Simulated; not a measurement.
# PbW: a trial structure relaxed

The task: take a trial cell of PbW to zero force and stress.

Computed with an electronic-structure code (DFT PBE, scalar-relativistic, plane waves, PAW, unless a step's input says otherwise).

## Step 1: The system as given

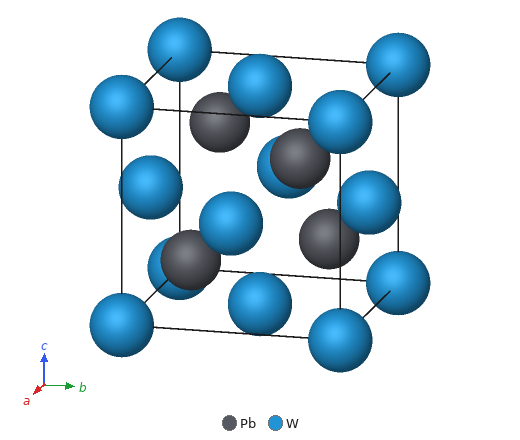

The starting structure, seen slightly off an axis (lead dark grey, tungsten blue). Atoms on the faces are drawn again on the opposite ones. The cell drawn here is the conventional one.

Structure file:

```
CELL_PARAMETERS angstrom
0.00000 2.93754 2.93754
2.93754 0.00000 2.93754
2.93754 2.93754 0.00000
ATOMIC_POSITIONS crystal
Pb 0.25000 0.25000 0.25000
W 0.00000 0.00000 0.00000
```

Recipe of the guess: species swapped into a database cell of GaP (F-43m, No. 216), with W on the Ga sites and Pb on the P sites. Its size is a rough estimate.

## Step 2: Probe: one point on a coarse mesh

Contents of input.yaml:

```yaml
crystal:
  lattice:
    - [0.0, 2.93753783, 2.93753783]
    - [2.93753783, 0.0, 2.93753783]
    - [2.93753783, 2.93753783, 0.0]
  atoms:
    - { symbol: Pb, position: [0.25, 0.25, 0.25] }
    - { symbol: W, position: [0.0, 0.0, 0.0] }
basis:
  ecutwfc: 420
kpoints:
  mp_grid: { grid: [6, 6, 6] }
hamiltonian:
  xc: pbe
scf:
  occupations: { method: gaussian, width: 0.1 }
  lower_state_search: "off"
output:
  forces: true
  stress: true
  eigenvalues: true
```

Launch:

```
> dft run input.yaml --threads 1 --pin off --max-ram 2560MiB --backend cpu --events-out ev --progress --plain --runs-dir out
```

What it wrote, shortened:

```text
[...]
SCF converged after 7 iterations
Free energy (F): -22285.229921 eV
[...]
E sigma→0 (E₀):  -22285.214371 eV
Entropy (-TS):   -0.031099 eV (-15.550 meV/atom)
Fermi energy:    12.757581 eV
[...]
--- Forces (eV/Å), atoms counted from 1 ---
  atom   1  Pb    -0.00000000     0.00000000    -0.00000000
  atom   2  W      0.00000000    -0.00000000     0.00000000
[...]
--- Stress (GPa, compression-positive) ---
       23.968617       0.000000      -0.000000
        0.000000      23.968617       0.000000
       -0.000000       0.000000      23.968617
  P = ⅓ Tr σ = 23.9686 GPa (239.686 kbar)
--- Band table (eV; the first three rows and the last of 16) ---
  k-point 0: bands = ["-61.1766", "-25.5426", "-25.5426", "-25.5426", "-4.0065", "-4.0065", "-4.0065", "-3.9425", "-3.9425", "1.8578", "10.2884", "10.2884", "10.2884", "12.7919", "12.7919", "17.0407", "20.8028", "20.8028"]
[...]
```

It took 1.3 s on 1 thread of Arm Neoverse V2, shared host; peak memory 0.3 GiB.

The probe gives pressure 24.0 GPa, largest force 0.00 eV/Å, gap on this mesh none (metal). A cheap, loose relaxation comes first.

## Step 3: A loose first relaxation

Changes to input.yaml since step 2:

```diff
@@ -21 +21,6 @@
   eigenvalues: true
+relax:
+  adjacent_minimum: "off"
+  f_tol: 0.04
+  max_steps: 70
+  cell: { stress_tol: 0.4 }
```

Launch:

```
> dft run input.yaml --threads 1 --pin off --max-ram 2560MiB --backend cpu --events-out ev --progress --plain --runs-dir out
```

What it wrote:

```text
Warning: RAYON_NUM_THREADS=1 ignored (pool sized by the plan → 1); use --threads N
Engine: dft, aarch64-unknown-linux-gnu
Pseudopotentials: kind: paw
Pseudopotential: Pb, paw, valence charge 14, recommended cutoff 420 eV (normal), Pb.paw
Pseudopotential: W, paw, valence charge 14, recommended cutoff 420 eV (normal), W.paw
Functional definition: PBE
  parameter kappa = 0.804
  parameter beta = 0.06672455060314922
  exchange = pbe_x(kappa = kappa, mu = beta*pi^2/3)
  correlation = pbe_c(beta = beta)
Crystal: 2 atoms, lattice volume = 50.697 Å³
Basis set: ecut = 420 eV, 965 PW (Γ), exchange–correlation on 60×60×60 points (8 copies of the dense FFT grid, shifted against one another)
Bands: 18, of which v1, the nominal top of the filled ones, is band 14 counted from 1 (13 counted from 0)
Symmetry: 24 space group operations
Space group: F-43m (ITA 216), of the structure as read, at distance tolerance 3.7e-5 Å
k-points: 16 of 216 (time reversal used)
Non-local potential: Pb, projectors of the file, l = 0: 2, l = 1: 2, l = 2: 2, l = 3: 2
Non-local potential: W, projectors of the file, l = 0: 3, l = 1: 2, l = 2: 2, l = 3: 1
PAW form: soft (Blöchl's): semilocal exchange-correlation on the pseudo side does not see the compensation charge
PAW one-centre angular grid: Pb, 590 points (default); XC on 64 Gauss nodes
PAW one-centre angular grid: W, 590 points (default); XC on 64 Gauss nodes
Initial density: superposition of atomic densities (neutral atoms: chi_scale 0, normalization atom), corrected by the library's trained network
Initial wavefunctions: pseudopotential atomic-orbital guess
Functional: x = pbe(κ = 0.804, μ = 0.2195149727645171), c = pbe(β = 0.06672455060314922)
SCF iter   1: F=—  HF=-22285.230485 eV  |F-HF|=—  |Δ(HF+E_count)|=         —  Δρ=5.09e-3  dr2=1.06e-2  ethr=1.77e-3  ⟨swp⟩=6.2  Hψ=1596  notcnv=0
preconditioner: auto → Kerker (q_TF=auto, 2.471 Å⁻¹)  [metal: Δε(μ)=0.006 eV  Ē_g=12.371 eV  σ=0.100 eV  W_gap=0.03  n_scr=14 (ndim 8)  ℏωp=23.3 eV  f_vac=0.007  D(μ)=6.21/eV (n_scr^D=88)]
SCF iter   2: F=—  HF=-22285.229508 eV  |F-HF|=—  |Δ(HF+E_count)|=   9.77e-4  Δρ=2.83e-3  dr2=3.11e-3  ethr=3.77e-5  ⟨swp⟩=1.9  Hψ=457  notcnv=0
SCF iter   3: F=—  HF=-22285.229796 eV  |F-HF|=—  |Δ(HF+E_count)|=   2.88e-4  Δρ=5.90e-4  dr2=2.73e-4  ethr=1.11e-5  ⟨swp⟩=2.0  Hψ=335  notcnv=0
SCF iter   4: F=—  HF=-22285.229907 eV  |F-HF|=—  |Δ(HF+E_count)|=   1.11e-4  Δρ=2.05e-4  dr2=4.11e-5  ethr=9.74e-7  ⟨swp⟩=1.9  Hψ=325  notcnv=0
SCF iter   5: F=—  HF=-22285.229920 eV  |F-HF|=—  |Δ(HF+E_count)|=   1.34e-5  Δρ=6.24e-5  dr2=2.86e-6  ethr=1.47e-7  ⟨swp⟩=2.0  Hψ=371  notcnv=0
SCF iter   6: F=—  HF=-22285.229921 eV  |F-HF|=—  |Δ(HF+E_count)|=   4.36e-7  Δρ=1.99e-5  dr2=2.45e-7  ethr=1.02e-8  ⟨swp⟩=2.1  Hψ=369  notcnv=0
SCF iter   7: F=-22285.229921 eV  HF=-22285.229921 eV  |F-HF|=2.40e-9  |Δ(HF+E_count)|=   2.92e-8  Δρ=2.90e-6  dr2=2.08e-9  ethr=3.57e-10  ⟨swp⟩=6.9  Hψ=1324  notcnv=0
SCF 1 converged in 7 iterations: F = -22285.229921 eV  dr2 = 2.08e-9
relax step   1: F+E_penalty+E_count = -22285.22992074 eV  Δ(F+E_penalty+E_count) = +0.000e0 eV  max|allowed force component| = 1.943e-16 eV/Å  Δτ_max = 0.0000 Å  P = +23.969 GPa  Ω = 50.697 Å³  (7 SCF iters, dr2 threshold 1.00e-7 eV, accepted)
Crystal: 2 atoms, lattice volume = 58.479 Å³
Basis set: ecut = 420 eV, 1139 PW (Γ), exchange–correlation on 60×60×60 points (8 copies of the dense FFT grid, shifted against one another)
Initial density: handed on by an earlier stage of this run
Initial wavefunctions: those handed on with the density
iter 1 solved again at ethr=3.11e-4 eV; its pass at ethr=3.10e-3 eV (dr2=8.70e-2 eV) is discarded
SCF iter   1: F=—  HF=-22285.919771 eV  |F-HF|=—  |Δ(HF+E_count)|=         —  Δρ=8.63e-3  dr2=8.94e-2  ethr=3.11e-4  ⟨swp⟩=1.0  Hψ=1989  notcnv=0
preconditioner: auto → LDOS  [metal: Δε(μ)=0.011 eV  Ē_g=11.774 eV  σ=0.100 eV  W_gap=0.06  n_scr=14 (ndim 8)  ℏωp=21.7 eV  f_vac=0.014  D(μ)=6.32/eV (n_scr^D=64)  β→1.0]
SCF iter   2: F=—  HF=-22285.901742 eV  |F-HF|=—  |Δ(HF+E_count)|=   1.80e-2  Δρ=2.88e-3  dr2=3.76e-3  ethr=3.11e-4  ⟨swp⟩=2.0  Hψ=414  notcnv=0
preconditioner: auto → Kerker (q_TF=auto, 2.413 Å⁻¹)  [metal: Δε(μ)=0.007 eV  Ē_g=11.680 eV  σ=0.100 eV  W_gap=0.04  n_scr=14 (ndim 8)  ℏωp=21.7 eV  f_vac=0.007  D(μ)=6.58/eV (n_scr^D=88)  β→0.5]
SCF iter   3: F=—  HF=-22285.902677 eV  |F-HF|=—  |Δ(HF+E_count)|=   9.35e-4  Δρ=1.18e-3  dr2=4.59e-4  ethr=1.34e-5  ⟨swp⟩=2.1  Hψ=364  notcnv=0
SCF iter   4: F=—  HF=-22285.902988 eV  |F-HF|=—  |Δ(HF+E_count)|=   3.11e-4  Δρ=1.79e-4  dr2=4.08e-5  ethr=1.64e-6  ⟨swp⟩=2.1  Hψ=364  notcnv=0
SCF iter   5: F=—  HF=-22285.902995 eV  |F-HF|=—  |Δ(HF+E_count)|=   6.65e-6  Δρ=7.95e-5  dr2=7.51e-6  ethr=1.46e-7  ⟨swp⟩=2.9  Hψ=465  notcnv=0
SCF iter   6: F=-22285.902998 eV  HF=-22285.902998 eV  |F-HF|=2.53e-7  |Δ(HF+E_count)|=   2.95e-6  Δρ=1.69e-5  dr2=1.08e-7  ethr=7.14e-10  ⟨swp⟩=5.1  Hψ=1451  notcnv=0
SCF 2 converged in 6 iterations: F = -22285.902998 eV  dr2 = 1.08e-7
relax step   2: F+E_penalty+E_count = -22285.90299828 eV  Δ(F+E_penalty+E_count) = -6.731e-1 eV  max|allowed force component| = 9.252e-17 eV/Å  Δτ_max = 0.0000 Å  P = +5.957 GPa  Ω = 58.479 Å³  energy of the carried Pulay correction = -1.382e-3 eV  (6 SCF iters, dr2 threshold 2.00e-7 eV, accepted)
Crystal: 2 atoms, lattice volume = 61.600 Å³
Basis set: ecut = 420 eV, 1243 PW (Γ), exchange–correlation on 60×60×60 points (8 copies of the dense FFT grid, shifted against one another)
iter 1 solved again at ethr=2.00e-5 eV; its pass at ethr=3.10e-3 eV (dr2=5.60e-3 eV) is discarded
SCF iter   1: F=—  HF=-22285.975545 eV  |F-HF|=—  |Δ(HF+E_count)|=         —  Δρ=2.23e-3  dr2=5.72e-3  ethr=2.00e-5  ⟨swp⟩=1.2  Hψ=1866  notcnv=0
preconditioner: auto → LDOS  [metal: Δε(μ)=0.015 eV  Ē_g=11.447 eV  σ=0.100 eV  W_gap=0.08  n_scr=14 (ndim 8)  ℏωp=21.2 eV  f_vac=0.012  D(μ)=6.84/eV (n_scr^D=112)  β→1.0]
SCF iter   2: F=—  HF=-22285.974615 eV  |F-HF|=—  |Δ(HF+E_count)|=   9.30e-4  Δρ=6.55e-4  dr2=1.87e-4  ethr=2.00e-5  ⟨swp⟩=2.1  Hψ=373  notcnv=0
preconditioner: auto → Kerker (q_TF=auto, 2.392 Å⁻¹)  [metal: Δε(μ)=0.015 eV  Ē_g=11.404 eV  σ=0.100 eV  W_gap=0.08  n_scr=14 (ndim 8)  ℏωp=21.2 eV  f_vac=0.010  D(μ)=6.91/eV (n_scr^D=112)  β→0.5]
SCF iter   3: F=—  HF=-22285.974686 eV  |F-HF|=—  |Δ(HF+E_count)|=   7.09e-5  Δρ=2.74e-4  dr2=3.80e-5  ethr=6.69e-7  ⟨swp⟩=2.4  Hψ=423  notcnv=0
SCF iter   4: F=—  HF=-22285.974701 eV  |F-HF|=—  |Δ(HF+E_count)|=   1.53e-5  Δρ=6.04e-5  dr2=5.43e-6  ethr=1.36e-7  ⟨swp⟩=2.6  Hψ=448  notcnv=0
SCF iter   5: F=—  HF=-22285.974702 eV  |F-HF|=—  |Δ(HF+E_count)|=   8.80e-7  Δρ=2.29e-5  dr2=6.27e-7  ethr=1.94e-8  ⟨swp⟩=2.0  Hψ=345  notcnv=0
SCF iter   6: F=-22285.974703 eV  HF=-22285.974703 eV  |F-HF|=3.12e-8  |Δ(HF+E_count)|=   4.54e-7  Δρ=4.79e-6  dr2=1.11e-8  ethr=7.14e-10  ⟨swp⟩=6.8  Hψ=1312  notcnv=0
SCF 3 converged in 6 iterations: F = -22285.974703 eV  dr2 = 1.11e-8
relax step   3: F+E_penalty+E_count = -22285.97470275 eV  Δ(F+E_penalty+E_count) = -7.170e-2 eV  max|allowed force component| = 2.035e-16 eV/Å  Δτ_max = 0.0000 Å  P = +1.656 GPa  Ω = 61.600 Å³  energy of the carried Pulay correction = -1.883e-3 eV  (6 SCF iters, dr2 threshold 2.00e-7 eV, accepted)
Crystal: 2 atoms, lattice volume = 63.075 Å³
iter 1 solved again at ethr=3.32e-6 eV; its pass at ethr=3.10e-3 eV (dr2=9.29e-4 eV) is discarded
SCF iter   1: F=—  HF=-22285.982069 eV  |F-HF|=—  |Δ(HF+E_count)|=         —  Δρ=8.85e-4  dr2=8.56e-4  ethr=3.32e-6  ⟨swp⟩=2.9  Hψ=1837  notcnv=0
preconditioner: auto → LDOS  [metal: Δε(μ)=0.016 eV  Ē_g=11.335 eV  σ=0.100 eV  W_gap=0.09  n_scr=14 (ndim 8)  ℏωp=20.9 eV  f_vac=0.012  D(μ)=7.08/eV (n_scr^D=112)  β→1.0]
SCF iter   2: F=—  HF=-22285.981953 eV  |F-HF|=—  |Δ(HF+E_count)|=   1.16e-4  Δρ=2.39e-4  dr2=2.77e-5  ethr=3.06e-6  ⟨swp⟩=2.1  Hψ=374  notcnv=0
SCF iter   3: F=—  HF=-22285.981974 eV  |F-HF|=—  |Δ(HF+E_count)|=   2.14e-5  Δρ=9.71e-5  dr2=1.07e-5  ethr=9.88e-8  ⟨swp⟩=2.0  Hψ=439  notcnv=0
SCF iter   4: F=—  HF=-22285.981973 eV  |F-HF|=—  |Δ(HF+E_count)|=   1.40e-6  Δρ=3.04e-5  dr2=7.32e-7  ethr=3.83e-8  ⟨swp⟩=2.0  Hψ=445  notcnv=0
SCF iter   5: F=-22285.981972 eV  HF=-22285.981972 eV  |F-HF|=1.18e-8  |Δ(HF+E_count)|=   1.28e-7  Δρ=7.54e-6  dr2=3.98e-8  ethr=7.14e-10  ⟨swp⟩=6.5  Hψ=1291  notcnv=0
SCF 4 converged in 5 iterations: F = -22285.981972 eV  dr2 = 3.98e-8
relax step   4: F+E_penalty+E_count = -22285.98197246 eV  Δ(F+E_penalty+E_count) = -7.270e-3 eV  max|allowed force component| = 2.405e-16 eV/Å  Δτ_max = 0.0000 Å  P = +0.009 GPa  Ω = 63.075 Å³  energy of the carried Pulay correction = -2.110e-3 eV  (5 SCF iters, dr2 threshold 2.00e-7 eV, accepted)
Initial wavefunctions: pseudopotential atomic-orbital guess (no wavefunctions were taken with the density)
iter 1 solved again at ethr=2.29e-8 eV; its pass at ethr=3.10e-3 eV (dr2=6.41e-6 eV) is discarded
SCF iter   1: F=—  HF=-22285.983445 eV  |F-HF|=—  |Δ(HF+E_count)|=         —  Δρ=2.82e-4  dr2=3.61e-6  ethr=2.29e-8  ⟨swp⟩=3.6  Hψ=2382  notcnv=0
preconditioner: auto → LDOS  [metal: Δε(μ)=0.016 eV  Ē_g=11.320 eV  σ=0.100 eV  W_gap=0.09  n_scr=14 (ndim 8)  ℏωp=20.9 eV  f_vac=0.011  D(μ)=7.11/eV (n_scr^D=112)  β→1.0]
SCF iter   2: F=—  HF=-22285.983737 eV  |F-HF|=—  |Δ(HF+E_count)|=   2.92e-4  Δρ=2.62e-5  dr2=2.56e-7  ethr=1.29e-8  ⟨swp⟩=2.0  Hψ=509  notcnv=0
SCF iter   3: F=—  HF=-22285.983733 eV  |F-HF|=—  |Δ(HF+E_count)|=   3.90e-6  Δρ=9.03e-6  dr2=5.52e-8  ethr=9.15e-10  ⟨swp⟩=2.0  Hψ=497  notcnv=0
SCF iter   4: F=—  HF=-22285.983733 eV  |F-HF|=—  |Δ(HF+E_count)|=   4.68e-9  Δρ=2.56e-6  dr2=6.20e-9  ethr=1.97e-10  ⟨swp⟩=2.2  Hψ=444  notcnv=0
SCF iter   5: F=-22285.983733 eV  HF=-22285.983733 eV  |F-HF|=1.02e-10  |Δ(HF+E_count)|=  9.82e-11  Δρ=5.90e-7  dr2=2.68e-10  ethr=4.57e-12  ⟨swp⟩=5.6  Hψ=1179  notcnv=0
SCF 5 converged in 5 iterations: F = -22285.983733 eV  dr2 = 2.68e-10
relax step   5: F+E_penalty+E_count = -22285.98373343 eV  Δ(F+E_penalty+E_count) = -1.761e-3 eV  max|allowed force component| = 2.544e-16 eV/Å  Δτ_max = 0.0000 Å  P = +0.020 GPa  Ω = 63.075 Å³  stress off target by 2.01e-2 GPa  SCF on the basis re-selected at this cell (its energy is not comparable with the rows above)  (5 SCF iters)
basis re-selected at this cell: Δ(F+E_penalty+E_count) = -1.761e-3 eV, ΔP = +0.011 GPa vs the last step (what re-selecting the basis moved, of the pressure what is left beyond the Pulay correction that the steps carried, after the strain that the cell walked since its last selection, with what the two solves' SCF thresholds leave and, on support functions, any second-order correction that the steps lacked; it is no measure of the basis error at this ecutwfc). This SCF's stress stands 2.01e-2 GPa from its target on what of the cell is left free (relax.cell.stress_tol is 4.00e-1 GPa) and its largest allowed force component is 2.54e-16 eV/Å (relax.f_tol is 4.00e-2 eV/Å): within both
SCF converged after 5 iterations
Free energy (F): -22285.983733 eV
Harris-Foulkes:  -22285.983733 eV  (|F-HF|=1.02e-10)
Internal energy: -22285.948176 eV  (E = F + TS)
E sigma→0 (E₀):  -22285.965955 eV
Entropy (-TS):   -0.035557 eV (-17.779 meV/atom)
Fermi energy:    9.427310 eV
--- Per-component energies (eV) ---
  E_band       = -307.506447
  E_kinetic    = 738.126389
  E_local      = -2466.898498  (includes V_loc(G=0)·N_el)
  E_nonlocal   = 354.845672
  E_hartree    = 949.906357
  E_xc         = -481.693601
  E_vxc        = -363.774603  (∫ρ·V_xc dr)
  E_paw        = -18974.212151  (= ΣΔE_a)
  E_vpaw       = -469.618543  (= ΣTr[D̂ρ^β])
  E_aug_tail   = -0.000010  (compensation charges beyond the density's cutoff)
  E_ewald      = -2406.022334
  E_smearing   = -0.035557  (= −TS)
  E_closure    = 0.000000  (closes the sum)
  Σ components = -22285.983733   (vs F -22285.983733, Δ=0.00e0)
--- Forces (eV/Å), atoms counted from 1 ---
  atom   1  Pb     0.00000000     0.00000000     0.00000000
  atom   2  W     -0.00000000    -0.00000000    -0.00000000
  max |Σ_I F_I| component: 1.02e-16 eV/Å
--- Stress (GPa, compression-positive) ---
        0.020117      -0.000000      -0.000000
       -0.000000       0.020117      -0.000000
       -0.000000      -0.000000       0.020117
  P = ⅓ Tr σ = 0.0201 GPa (0.201 kbar)
--- Band table (eV; the first three rows and the last of 16) ---
  k-point 0: bands = ["-64.6833", "-28.9404", "-28.9404", "-28.9404", "-6.8851", "-6.8851", "-6.8851", "-6.8214", "-6.8214", "-0.3073", "7.4849", "7.4849", "7.4849", "9.4457", "9.4457", "12.5511", "16.0435", "16.0435"]
  k-point 1: bands = ["-64.6833", "-28.9417", "-28.9405", "-28.9405", "-6.8940", "-6.8863", "-6.8863", "-6.8177", "-6.8177", "-0.0641", "7.0708", "7.5867", "7.5867", "9.3925", "9.3925", "12.5355", "13.9954", "15.0179"]
  k-point 2: bands = ["-64.6832", "-28.9444", "-28.9406", "-28.9406", "-6.9123", "-6.8864", "-6.8864", "-6.8125", "-6.8125", "0.5044", "6.4050", "7.7404", "7.7404", "9.4417", "9.4417", "10.5642", "13.7736", "13.7736"]
  k-point 15: bands = ["-64.6832", "-28.9455", "-28.9424", "-28.9413", "-6.9266", "-6.8963", "-6.8854", "-6.8161", "-6.7959", "1.2919", "6.1490", "7.5365", "8.7224", "8.9560", "9.5596", "9.5837", "10.5206", "11.4129"]
--- Relaxed structure (4 steps of the walk, 4 accepted, 1 SCFs on fresh bases) ---
  F+E_penalty+E_count = -22285.98373343 eV   max|allowed force component| = 2.544e-16 eV/Å   (the final SCF, on the basis selected at the relaxed cell)
  cell:  # Å, volume = 63.0749 Å³
    - [4.0131785552664855e-33, 3.159431289090687, 3.159431289090687]
    - [3.159431289090687, 1.1085299261548271e-33, 3.159431289090687]
    - [3.159431289090687, 3.159431289090687, 7.490483417821285e-33]
  atoms:
    - { symbol: Pb, position: [0.25, 0.25, 0.25] }
    - { symbol: W, position: [1.2914491572820948e-33, -2.711291990697998e-34, -6.467489962697745e-34] }
```

Wall time 7.4 s (1 thread of Arm Neoverse V2, shared host); peak memory 0.33 GiB.

Relaxation path:

```csv
step,E - E(step 1) (eV/cell),largest force component (eV/Å),pressure (GPa),volume (Å³)
1,0.0000,0.0000,23.97,50.70
2,-0.6731,0.0000,5.96,58.48
3,-0.7448,0.0000,1.66,61.60
4,-0.7521,0.0000,0.01,63.07
5,-0.7538,0.0000,0.02,63.07
```

Step 1 is the start. Step 5 repeats the geometry before it on a plane-wave basis chosen anew for that cell, so its energy need not be comparable with the rows above.

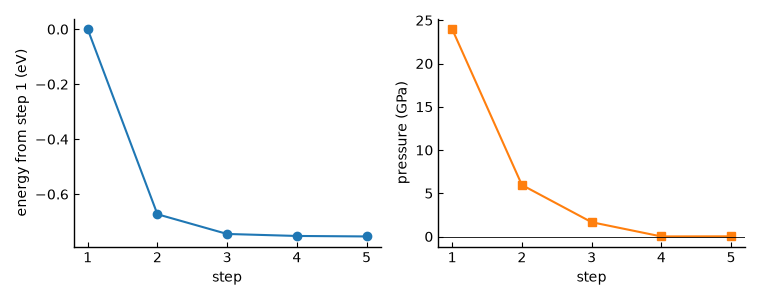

Energy and pressure along the relaxation.

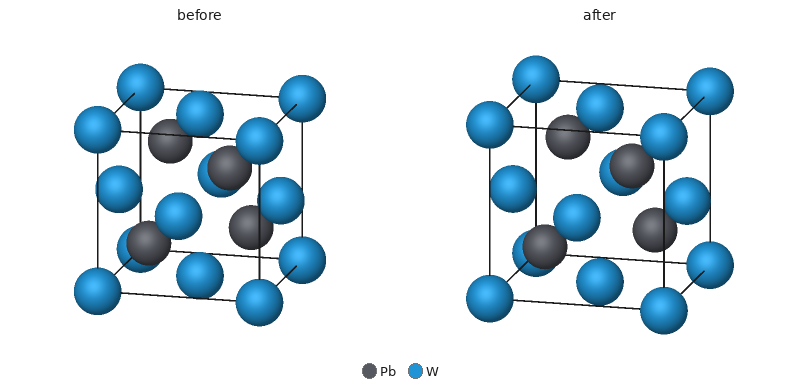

Before and after, at one scale.

Lengths and angles in the start's conventional setting:

|  | before | after | change |
| --- | --- | --- | --- |
| a (Å) | 5.875 | 6.319 | +7.6 % |
| b (Å) | 5.875 | 6.319 | +7.6 % |
| c (Å) | 5.875 | 6.319 | +7.6 % |
| volume (Å³/atom) | 25.35 | 31.54 | +24.4 % |
| shortest distance (Å) | 2.544 | 2.736 | +7.6 % |
| space group (0.01 Å) | F-43m | F-43m | same |

Forces and stress were held to the start's 24 operations: a distortion of lower symmetry was not tested.

(Continued in part 2 of 2.)
